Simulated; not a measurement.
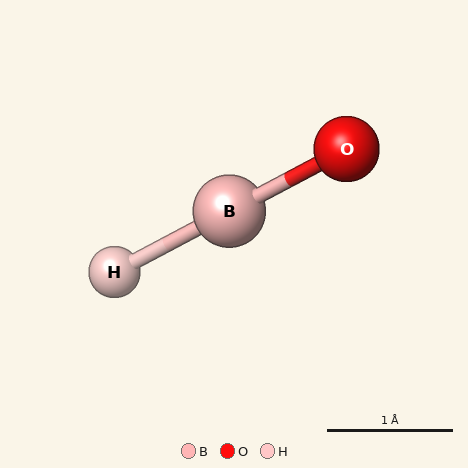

Atoms fade into the background with distance from the viewer. The geometry was computed by an optimisation with PBE0-D4/def2-TZVP. Masses are those of the most abundant isotopes; constants are for the rigid equilibrium geometry.

Question: Classify the rotor and give the rotational constants (cm⁻¹).

Answer: A linear rotor (C∞v) with B = 1.32 cm⁻¹.

The PBE0-D4/def2-TZVP relaxation behind this (3 atoms in its input) took 0.7 s of wall time on 4 threads of Arm Neoverse V2. The host was shared with other jobs. The program was a development build.
